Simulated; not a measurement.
# Electronic density of states of amorphous 37Ga₂O₃-63Al₂O₃ (mol %)

Amorphous 37Ga₂O₃-63Al₂O₃ (mol %). The cell has 135 atoms. It was melted and quenched with a classical force field, with Fe in place of Ga, then relaxed with the functional used here. Computed with PBE (a plane-wave cutoff of 420 eV and the Γ point alone). The curves show what each element contributes.

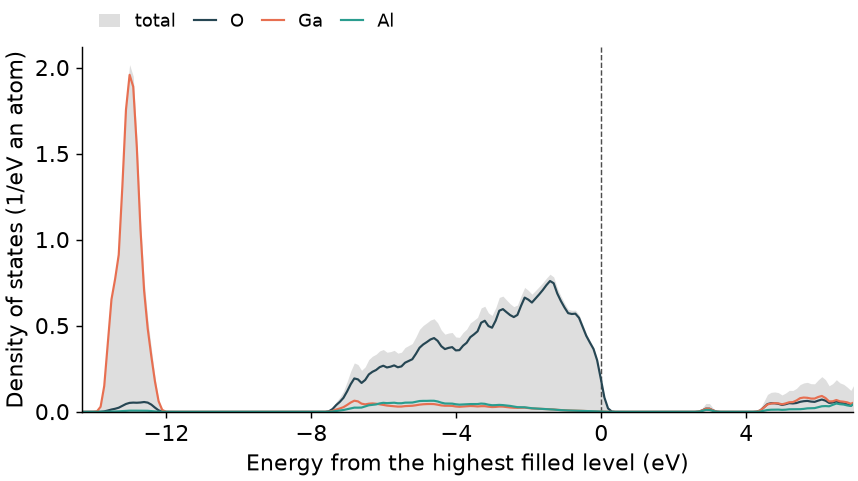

The gap between the highest filled and the lowest empty level is 2.9 eV. Only the Γ point was run; other k-points may narrow this a little. The uppermost 1.5 eV of filled states are almost all O p. From −13.8 to −12.1 eV lie the Ga d states, 10 electrons an atom; PBE puts them too high, by one to three eV. The lone peak at 2.9 eV is a single level: the Γ point catches only the bottom of that band, and more k-points would fill the empty stretch above it. Gaps from PBE are as a rule too small. This cell is one sample of the disorder; single levels at the edges of the gap, and with them its width, differ from sample to sample.

The run (SCF and DOS, PBE, Al34Ga20O81, 135 atoms, k-mesh 1×1×1, cutoff 420 eV) took 59 s on 4 threads of Arm Neoverse V1, shared host.
